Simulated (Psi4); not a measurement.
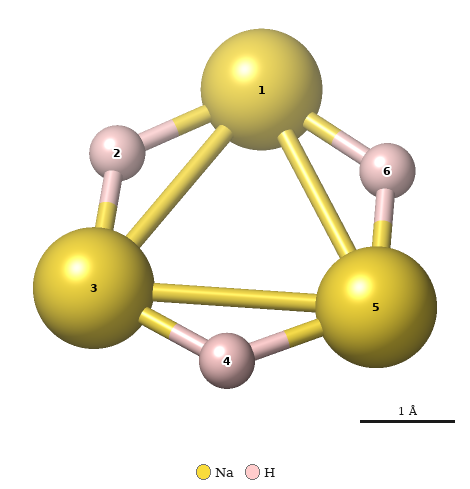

Figure 1. The input geometry (ball-and-stick view, seen at a tilt; atoms are numbered from 1 in the order of the input). Sticks mark near contacts.

Na3H3 (charge +1): single-point calculation

Na3H3 ((NaH)3 ring), charge +1, multiplicity 2, computed with SCS-MP2/def2-SVP, UHF (Psi4 1.11).

The geometry is that of the parent species in another charge or spin state. The geometry comes from this level: GFN2-xTB.

The input (job.inp)
```
memory 1600 mb

molecule mol {
  1 2
  Na     0.369660     1.040410    -1.367380
  H      1.595370     0.218930    -0.481150
  Na     1.297440    -0.820600     0.856710
  H     -0.353590    -0.995400     1.304410
  Na    -1.667310    -0.224520     0.508500
  H     -1.241570     0.781180    -0.821090
}

set basis def2-SVP
set reference uhf
set scf_type cd
set freeze_core true
set mp2_type df

E, wfn = energy("scs-mp2", return_wfn=True)
```

Launched with:
```bash
psi4 -i job.inp -o job.out -n 1
```

Output
```
Psi4 1.11 release

   => Loading Basis Set <=

    Name: DEF2-SVP
    Role: ORBITAL
    Keyword: BASIS

         ---------------------------------------------------------
                                   SCF
                              UHF Reference
                        1 Threads,   1525 MiB Core
         ---------------------------------------------------------

  ==> Geometry <==

    Molecular point group: c1
    Full point group: C1

    Geometry (in Angstrom), charge = 1, multiplicity = 2:

       Center              X                  Y                   Z               Mass
    ------------   -----------------  -----------------  -----------------  -----------------
         NA           0.369724120431     1.041848129673    -1.366717422210    22.989769282000
         H            1.595434120431     0.220368129673    -0.480487422210     1.007825032230
         NA           1.297504120431    -0.819161870327     0.857372577790    22.989769282000
         H           -0.353525879569    -0.993961870327     1.305072577790     1.007825032230
         NA          -1.667245879569    -0.223081870327     0.509162577790    22.989769282000
         H           -1.241505879569     0.782618129673    -0.820427422210     1.007825032230

  Running in c1 symmetry.

  Rotational constants: A =      0.15217  B =      0.15210  C =      0.07607 [cm^-1]
  Rotational constants: A =   4561.93873  B =   4559.89436  C =   2280.46011 [MHz]
  Nuclear repulsion =   89.025038520920972

  Charge       = 1
  Multiplicity = 2
  Electrons    = 35
  Nalpha       = 18
  Nbeta        = 17

  ==> Algorithm <==

  SCF Algorithm Type is CD.
  DIIS enabled.
  MOM disabled.
  Fractional occupation disabled.
  Guess Type is SAD.
  Energy threshold   = 1.00e-08
  Density threshold  = 1.00e-08
  Integral threshold = 1.00e-12

  ==> Primary Basis <==

  Basis Set: DEF2-SVP
    Blend: DEF2-SVP
    Number of shells: 30
    Number of basis functions: 60
    Number of Cartesian functions: 63
    Spherical Harmonics?: true
    Max angular momentum: 2

  ==> Integral Setup <==

  ==> CDJK: Cholesky-decomposed J/K Matrices <==

    J tasked:                     Yes
    K tasked:                     Yes
    wK tasked:                     No
    Integrals threads:              1
    Memory [MiB]:                1144
    Algorithm:                   Core
    Integral Cache:              NONE
    Schwarz Cutoff:             1E-12
    Cholesky tolerance:      1.00E-04
    No. Cholesky vectors:         265

  Minimum eigenvalue in the overlap matrix is 1.0427702271E-02.
  Reciprocal condition number of the overlap matrix is 1.7070391300E-03.
    Using symmetric orthogonalization.

  ==> Pre-Iterations <==

  SCF Guess: Superposition of Atomic Densities via on-the-fly atomic UHF (no occupation information).

   -------------------------
    Irrep   Nso     Nmo
   -------------------------
     A         60      60
   -------------------------
    Total      60      60
   -------------------------

  ==> Iterations <==

                        Total Energy        Delta E     RMS |[F,P]|

   @UHF iter SAD:  -486.66300769532432   -4.86663e+02   0.00000e+00
   @UHF iter   1:  -486.74677882922356   -8.37711e-02   2.07657e-03 DIIS/ADIIS
   @UHF iter   2:  -486.76660761527103   -1.98288e-02   7.80937e-04 DIIS/ADIIS
   @UHF iter   3:  -486.77246936333864   -5.86175e-03   4.15616e-04 DIIS/ADIIS
   @UHF iter   4:  -486.77529255987349   -2.82320e-03   1.71385e-04 DIIS/ADIIS
   @UHF iter   5:  -486.77604817344161   -7.55614e-04   1.17765e-04 DIIS/ADIIS
   @UHF iter   6:  -486.77645479480884   -4.06621e-04   7.71774e-05 DIIS
   @UHF iter   7:  -486.77666992852483   -2.15134e-04   3.05976e-05 DIIS
   @UHF iter   8:  -486.77669719119302   -2.72627e-05   1.94130e-05 DIIS
   @UHF iter   9:  -486.77670874535602   -1.15542e-05   1.84898e-05 DIIS
   @UHF iter  10:  -486.77673883052887   -3.00852e-05   9.46822e-06 DIIS
   @UHF iter  11:  -486.77674159075571   -2.76023e-06   4.37893e-06 DIIS
   @UHF iter  12:  -486.77674259524963   -1.00449e-06   1.06176e-06 DIIS
   @UHF iter  13:  -486.77674260772636   -1.24767e-08   2.38362e-07 DIIS
   @UHF iter  14:  -486.77674260932611   -1.59974e-09   5.08513e-08 DIIS
   @UHF iter  15:  -486.77674260935510   -2.89901e-11   1.85048e-08 DIIS
   @UHF iter  16:  -486.77674260936192   -6.82121e-12   8.93423e-09 DIIS
  Energy and wave function converged.

  ==> Post-Iterations <==

   @Spin Contamination Metric:   1.591090883E-02
   @S^2 Expected:                7.500000000E-01
   @S^2 Observed:                7.659109088E-01
   @S   Expected:                5.000000000E-01
   @S   Observed:                5.000000000E-01

    Orbital Energies [Eh]
    ---------------------

    Alpha Occupied:

       1A    -40.631726     2A    -40.631658     3A    -40.538152
       4A     -2.967751     5A     -2.967489     6A     -2.879111
       7A     -1.698682     8A     -1.694414     9A     -1.688560
      10A     -1.688212    11A     -1.687953    12A     -1.687896
      13A     -1.603238    14A     -1.602914    15A     -1.601617
      16A     -0.817727    17A     -0.531230    18A     -0.488652

    Alpha Virtual:

      19A     -0.105955    20A     -0.095243    21A     -0.093582
      22A     -0.057751    23A     -0.021435    24A     -0.016510
      25A     -0.006098    26A     -0.005111    27A     -0.002117
      28A      0.033152    29A      0.035902    30A      0.055758
      31A      0.061944    32A      0.094386    33A      0.119080
      34A      0.144336    35A      0.169130    36A      0.176656
      37A      0.195005    38A      0.268348    39A      0.292046
      40A      0.322746    41A      0.336148    42A      0.339422
      43A      0.373267    44A      0.387052    45A      0.387535
      46A      0.408809    47A      0.429593    48A      0.431654
      49A      0.604862    50A      0.833163    51A      0.914411
      52A      1.416043    53A      1.442200    54A      1.457998
      55A      1.667228    56A      1.707897    57A      1.734882
      58A      1.763471    59A      1.764782    60A      1.795523

    Beta Occupied:

       1A    -40.631001     2A    -40.630934     3A    -40.537914
       4A     -2.965972     5A     -2.965783     6A     -2.878473
       7A     -1.690738     8A     -1.688248     9A     -1.687743
      10A     -1.687512    11A     -1.686409    12A     -1.685882
      13A     -1.602797    14A     -1.602200    15A     -1.601393
      16A     -0.513349    17A     -0.451486

    Beta Virtual:

      18A     -0.225545    19A     -0.092826    20A     -0.091492
      21A     -0.088150    22A     -0.056415    23A     -0.022845
      24A     -0.009129    25A     -0.002805    26A      0.001583
      27A      0.001728    28A      0.036504    29A      0.051370
      30A      0.057949    31A      0.069364    32A      0.099112
      33A      0.121874    34A      0.154326    35A      0.173464
      36A      0.180854    37A      0.196353    38A      0.277071
      39A      0.299731    40A      0.324530    41A      0.342387
      42A      0.343576    43A      0.373026    44A      0.387181
      45A      0.390075    46A      0.409116    47A      0.430059
      48A      0.432960    49A      0.717177    50A      0.875436
      51A      0.931174    52A      1.519206    53A      1.556536
      54A      1.570440    55A      1.685158    56A      1.725598
      57A      1.754296    58A      1.777157    59A      1.779956
      60A      1.807302

    Final Occupation by Irrep:
              A
    DOCC [    17 ]
    SOCC [     1 ]
    NA   [    18 ]
    NB   [    17 ]

  @UHF Final Energy:  -486.77674260936192

   => Energetics <=

    Nuclear Repulsion Energy =             89.0250385209209725
    One-Electron Energy =                -857.6887521194707915
    Two-Electron Energy =                 281.8869709891879438
    Total Energy =                       -486.7767426093619179

  UHF NO Occupations:
  HONO-2 :   16  A 1.9984394
  HONO-1 :   17  A 1.9935956
  HONO-0 :   18  A 1.0000000
  LUNO+0 :   19  A 0.0064044
  LUNO+1 :   20  A 0.0015606
  LUNO+2 :   21  A 0.0000093
  LUNO+3 :   22  A 0.0000015

Computation Completed

Properties will be evaluated at   0.000000,   0.000000,   0.000000 [a0]

Properties computed using the SCF density matrix

 Multipole Moments:

 ------------------------------------------------------------------------------------
     Multipole            Electronic (a.u.)      Nuclear  (a.u.)        Total (a.u.)
 ------------------------------------------------------------------------------------

 L = 1.  Multiply by 2.5417464519 to convert [e a0] to [Debye]
 Dipole X            :         -0.4720697            0.0003937           -0.4716760
 Dipole Y            :         -1.3470815            0.0088301           -1.3382515
 Dipole Z            :          1.7308247            0.0040682            1.7348929
 Magnitude           :                                                    2.2412605

 ------------------------------------------------------------------------------------

	total time  =          1 seconds =       0.02 minutes
 MINTS: Wrapper to libmints.

   Calculation information:
      Number of threads:                 1
      Number of atoms:                   6
      Number of AO shells:              30
      Number of SO shells:              30
      Number of primitives:             66
      Number of atomic orbitals:        63
      Number of basis functions:        60

      Number of irreps:                  1
      Integral cutoff                 1.00e-12
      Number of functions per irrep: [  60 ]

 OEINTS: Overlap, kinetic, potential, dipole, and quadrupole integrals
         stored in file 35.

      Computing two-electron integrals...done
      Computed 1623456 non-zero two-electron integrals.
        Stored in file 33.

  Module OCC Options:
  ----------------------------------------------------------------------------
  ACTIVE                        => (empty)
  BASIS_RELATIVISTIC            => (empty)
  BENCH                         => (empty)
  CACHELEVEL                    => (empty)
  CCL_ENERGY                    => (empty)
  CC_MAXITER                    => (empty)
  CC_TYPE                       => (empty)
  CEPA_OS_SCALE                 => (empty)
  CEPA_SOS_SCALE                => (empty)
  CEPA_SS_SCALE                 => (empty)
  CEPA_TYPE                     => (empty)
  CI_TYPE                       => (empty)
  CUBEPROP_BASIS_FUNCTIONS      => (empty)
  CUBEPROP_FILEPATH             => (empty)
  CUBEPROP_ISOCONTOUR_THRESHOLD => (empty)
  CUBEPROP_ORBITALS             => (empty)
  CUBEPROP_TASKS                => (empty)
  CUBIC_BASIS_TOLERANCE         => (empty)
  CUBIC_BLOCK_MAX_POINTS        => (empty)
  CUBIC_GRID_OVERAGE            => (empty)
  CUBIC_GRID_SPACING            => (empty)
  CUTOFF                        => (empty)
  DDX                           => (empty)
  DEBUG                         => (empty)
  DERTYPE                       => (empty)
  DF_BASIS_CC                   => (empty)
  DIE_IF_NOT_CONVERGED          => (empty)
  DIIS_MAX_VECS                 => (empty)
  DIIS_MIN_VECS                 => (empty)
  DKH_ORDER                     => (empty)
  DOCC                          => (empty)
  DO_DIIS                       => (empty)
  DO_LEVEL_SHIFT                => (empty)
  DO_SCS                        => (empty)
  DO_SOS                        => (empty)
  E3_SCALE                      => (empty)
  EA_POLES                      => (empty)
  EKT_EA                        => (empty)
  EKT_IP                        => (empty)
  EP_EA_POLES                   => (empty)
  EP_IP_POLES                   => (empty)
  EP_MAXITER                    => (empty)
  EXTERNAL_POTENTIAL_SYMMETRY   => (empty)
  E_CONVERGENCE                 => 1e-06           !
  FREEZE_CORE                   => TRUE            !
  FREEZE_CORE_POLICY            => (empty)
  FROZEN_DOCC                   => (empty)
  FROZEN_UOCC                   => (empty)
  INTEGRAL_PACKAGE              => (empty)
  IP_POLES                      => (empty)
  LEVEL_SHIFT                   => (empty)
  LITERAL_CFOUR                 => (empty)
  LS_THC_BASIS_TOLERANCE        => (empty)
  LS_THC_DF                     => (empty)
  LS_THC_PRUNING_SCHEME         => (empty)
  LS_THC_RADIAL_POINTS          => (empty)
  LS_THC_SPHERICAL_POINTS       => (empty)
  LS_THC_S_EPSILON              => (empty)
  LS_THC_WEIGHTS_TOLERANCE      => (empty)
  MAT_NUM_COLUMN_PRINT          => (empty)
  MAX_MOGRAD_CONVERGENCE        => (empty)
  MAX_RADIAL_MOMENT             => (empty)
  MBIS_D_CONVERGENCE            => (empty)
  MBIS_MAXITER                  => (empty)
  MBIS_PRUNING_SCHEME           => (empty)
  MBIS_RADIAL_POINTS            => (empty)
  MBIS_SPHERICAL_POINTS         => (empty)
  MOGRAD_DAMPING                => (empty)
  MOLDEN_WITH_VIRTUAL           => (empty)
  MO_MAXITER                    => (empty)
  MO_READ                       => (empty)
  MO_STEP_MAX                   => (empty)
  MO_WRITE                      => (empty)
  MP2_OS_SCALE                  => (empty)
  MP2_SOS_SCALE                 => (empty)
  MP2_SOS_SCALE2                => (empty)
  MP2_SS_SCALE                  => (empty)
  MP2_TYPE                      => DF              !
  MP_TYPE                       => (empty)
  NAT_ORBS                      => (empty)
  NUM_FROZEN_DOCC               => (empty)
  NUM_FROZEN_UOCC               => (empty)
  NUM_GPUS                      => (empty)
  OCC_ORBS_PRINT                => (empty)
  OEPROP                        => (empty)
  OPT_METHOD                    => (empty)
  ORBITAL_OPTIMIZER_PACKAGE     => (empty)
  ORB_OPT                       => FALSE           !
  ORB_RESP_SOLVER               => (empty)
  ORTH_TYPE                     => (empty)
  OS_SCALE                      => (empty)
  PARENT_SYMMETRY               => (empty)
  PCG_BETA_TYPE                 => (empty)
  PCG_CONVERGENCE               => (empty)
  PCG_MAXITER                   => (empty)
  PCM                           => (empty)
  PE                            => (empty)
  PRINT                         => (empty)
  PRINT_NOONS                   => (empty)
  PROPERTIES                    => (empty)
  PROPERTIES_ORIGIN             => (empty)
  PUREAM                        => (empty)
  QC_MODULE                     => (empty)
  RAS1                          => (empty)
  RAS2                          => (empty)
  RAS3                          => (empty)
  RAS4                          => (empty)
  RELATIVISTIC                  => (empty)
  RELAXED                       => (empty)
  REMP_A                        => (empty)
  RESTRICTED_DOCC               => (empty)
  RESTRICTED_UOCC               => (empty)
  RMS_MOGRAD_CONVERGENCE        => (empty)
  R_CONVERGENCE                 => (empty)
  SCF_TYPE                      => CD              !
  SCREENING                     => (empty)
  SCS_TYPE                      => (empty)
  SOCC                          => (empty)
  SOS_TYPE                      => (empty)
  SPIN_SCALE_TYPE               => SCS             !
  SS_SCALE                      => (empty)
  SYMMETRIZE                    => (empty)
  TPDM_ABCD_TYPE                => (empty)
  WFN                           => (empty)
  WFN_TYPE                      => OMP2            !
  WRITER_FILE_LABEL             => (empty)
  ZORA_BASIS_TOLERANCE          => (empty)
  ZORA_NR_DEBUG                 => (empty)
  ZORA_PRUNING_SCHEME           => (empty)
  ZORA_RADIAL_POINTS            => (empty)
  ZORA_SPHERICAL_POINTS         => (empty)

 ==============================================================================
 ==============================================================================
 ==============================================================================

                             MP2

 ==============================================================================
 ==============================================================================
 ==============================================================================

	MO spaces per irreps...

	IRREP   FC   AOCC  BOCC  AVIR    BVIR  FV
	==========================================
	   A    15     3     2    42     43     0
	==========================================

	Computing MP2 energy using SCF MOs (Canonical MP2)...
	==============================================================================
	Nuclear Repulsion Energy (a.u.)    :    89.02503852092097
	SCF Energy (a.u.)                  :  -486.77674260936192
	REF Energy (a.u.)                  :  -486.77674260936192
	Alpha-Alpha Contribution (a.u.)    :    -0.00037212542286
	Alpha-Beta Contribution (a.u.)     :    -0.04606291116598
	Beta-Beta Contribution (a.u.)      :    -0.00035756009401
	Scaled_SS Correlation Energy (a.u.):    -0.00024322850562
	Scaled_OS Correlation Energy (a.u.):    -0.05527549339918
	SCS-MP2 Total Energy (a.u.)        :  -486.83226133126669
	SOS-MP2 Total Energy (a.u.)        :  -486.83201810276108
	SCSN-MP2 Total Energy (a.u.)       :  -486.77802685587159
	SCS-MP2-VDW Total Energy (a.u.)    :  -486.83606797841281
	SOS-PI-MP2 Total Energy (a.u.)     :  -486.84123068499429
	MP2 Correlation Energy (a.u.)      :    -0.04679259668284
	MP2 Total Energy (a.u.)            :  -486.82353520604477
	==============================================================================

	total time  =          0 seconds =       0.00 minutes

    Psi4 run time: 0:00:01.28
```

Key numbers

| quantity | value |
| --- | --- |
| outcome | converged |
| total energy | −486.832261 hartree |
| SCF energy | −486.776743 hartree |
| MP2 energy | −486.823535 hartree |
| correlation energy | −0.055519 hartree |
| basis functions | 60 |
| ⟨S²⟩ | 0.766 |
| hardware | 1 thread of INTEL XEON PLATINUM @ 2.30GHz (Emerald Rapids), 24 GiB of memory available, shared host |
| wall time | 2 s |
| peak memory | 0.25 GiB |
